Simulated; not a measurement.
**Two runs on CH5B2N**

System: CH5B2N, SMILES B=CBN.
Method of the first run: RKS PBE-D4/def2-TZVPP.

The geometry comes from this level: PBE0-D4/def2-TZVP. Text and figures count atoms from 1; the logs count them from 0 in places.

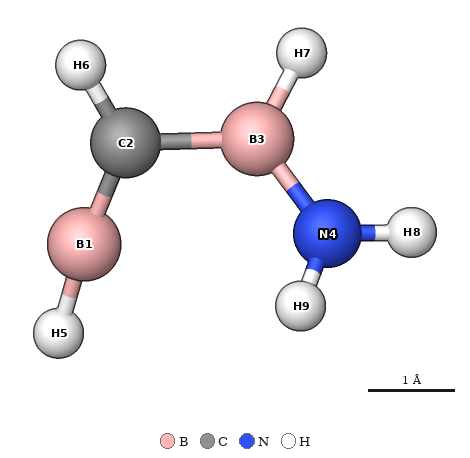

Figure 1. The input geometry (ball-and-stick view, seen on its broad side; atoms are numbered from 1 in the order of the input).

### The input, the first run
```yaml
crystal:
  periodic: [false, false, false]
  atoms:
    - {symbol: B, position_ang: [-1.241739, 1.021363, 0.494497]}
    - {symbol: C, position_ang: [0.125010, 1.119887, 0.511853]}
    - {symbol: B, position_ang: [0.735426, -0.036831, -0.329192]}
    - {symbol: N, position_ang: [0.234596, -1.345383, -0.292061]}
    - {symbol: H, position_ang: [-2.400233, 0.845127, 0.393980]}
    - {symbol: H, position_ang: [0.753976, 1.951010, 0.802433]}
    - {symbol: H, position_ang: [1.657857, 0.179749, -1.067120]}
    - {symbol: H, position_ang: [0.588257, -2.074970, -0.885673]}
    - {symbol: H, position_ang: [-0.453151, -1.659951, 0.371293]}
basis:
  gaussian: {orbitals: def2-TZVPP}
hamiltonian: {xc: pbe, dispersion: d4}
```

Command:
```bash
dft run in.yaml --threads 2 --pin off --events-out ev --progress --plain --max-ram 4352MiB
```

Hardware: 2 threads of AMD EPYC, 11 GiB of memory available, shared host.

### Output (the first run)
```
Functional definition: PBE
  parameter kappa = 0.804
  parameter beta = 0.06672455060314922
  exchange = pbe_x(kappa = kappa, mu = beta*pi^2/3)
  correlation = pbe_c(beta = beta)
968 factors; their error is unknown
mean field evaluation 1: about -3938.8400 eV, gradient 9.0e1 eV
mean field evaluation 2: about -3869.3362 eV, gradient 1.6e2 eV
mean field evaluation 4: about -3954.9130 eV, gradient 2.2e1 eV
mean field evaluation 8: about -3956.3911 eV, gradient 1.4e-1 eV
mean field evaluation 16: about -3956.3785 eV, gradient 1.6e-4 eV
mean field -3956.37851942 eV, -145.3942288591 hartree, gradient 5.0e-5 eV, S^2 0.000000; 0 other end points of the search recorded, 0 dependent functions left out
reference -3956.37856335 eV, -145.3942304735 hartree; 14, 14 occupied and 180, 180 virtual orbitals, 968 factors
Total energy: -3956.52688746 eV, -145.3996812840 hartree
```

The input of the second run differs as follows (lines with − go, lines with + come):
```diff
-    - {symbol: B, position_ang: [-1.241739, 1.021363, 0.494497]}
-    - {symbol: C, position_ang: [0.125010, 1.119887, 0.511853]}
-    - {symbol: B, position_ang: [0.735426, -0.036831, -0.329192]}
-    - {symbol: N, position_ang: [0.234596, -1.345383, -0.292061]}
-    - {symbol: H, position_ang: [-2.400233, 0.845127, 0.393980]}
-    - {symbol: H, position_ang: [0.753976, 1.951010, 0.802433]}
-    - {symbol: H, position_ang: [1.657857, 0.179749, -1.067120]}
-    - {symbol: H, position_ang: [0.588257, -2.074970, -0.885673]}
-    - {symbol: H, position_ang: [-0.453151, -1.659951, 0.371293]}
+    - {symbol: B, position_ang: [-1.237546, 1.019913, 0.506587]}
+    - {symbol: C, position_ang: [0.129727, 1.108600, 0.535074]}
+    - {symbol: B, position_ang: [0.737322, -0.035544, -0.325035]}
+    - {symbol: N, position_ang: [0.226759, -1.340857, -0.317066]}
+    - {symbol: H, position_ang: [-2.396563, 0.853994, 0.394657]}
+    - {symbol: H, position_ang: [0.762720, 1.929340, 0.845707]}
+    - {symbol: H, position_ang: [1.666016, 0.189082, -1.052609]}
+    - {symbol: H, position_ang: [0.579110, -2.061074, -0.922782]}
+    - {symbol: H, position_ang: [-0.467546, -1.663457, 0.335468]}
```

How does the second run compare with the first run?

The energy is the same within 0.01 kcal/mol.

### Output (the second run)
```
Functional definition: PBE
  parameter kappa = 0.804
  parameter beta = 0.06672455060314922
  exchange = pbe_x(kappa = kappa, mu = beta*pi^2/3)
  correlation = pbe_c(beta = beta)
968 factors; their error is unknown
mean field evaluation 1: about -3938.8410 eV, gradient 9.0e1 eV
mean field evaluation 2: about -3869.3480 eV, gradient 1.6e2 eV
mean field evaluation 4: about -3954.9128 eV, gradient 2.2e1 eV
mean field evaluation 8: about -3956.3911 eV, gradient 1.4e-1 eV
mean field evaluation 16: about -3956.3785 eV, gradient 1.6e-4 eV
mean field -3956.37854931 eV, -145.3942299575 hartree, gradient 5.0e-5 eV, S^2 0.000000; 0 other end points of the search recorded, 0 dependent functions left out
reference -3956.37859324 eV, -145.3942315718 hartree; 14, 14 occupied and 180, 180 virtual orbitals, 968 factors
Total energy: -3956.52692721 eV, -145.3996827447 hartree
```

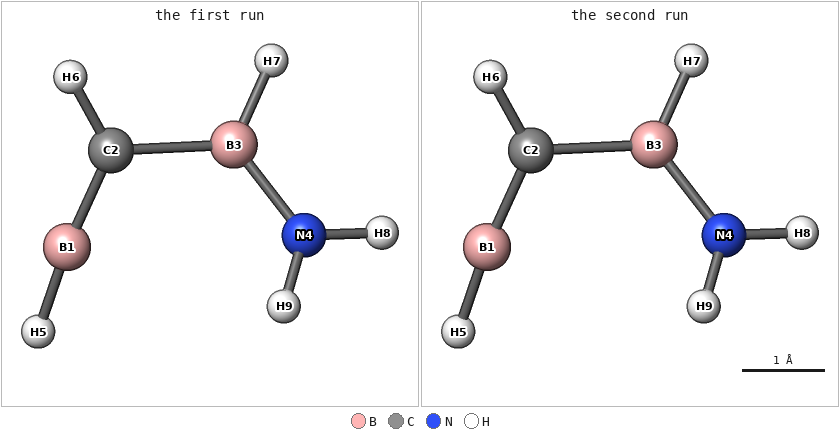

Figure 2. The two input geometries at one scale (ball-and-stick view, seen on its broad side). No atom moves by more than 0.005 Å after the best rigid fit.

### The two runs side by side

| quantity | the first run | the second run |
| --- | --- | --- |
| outcome | converged | converged |
| total energy (hartree) | −145.399681 | −145.399683 |
| basis functions | 194 | 194 |
| wall time (shared host) | 1.6 s | 2.3 s |
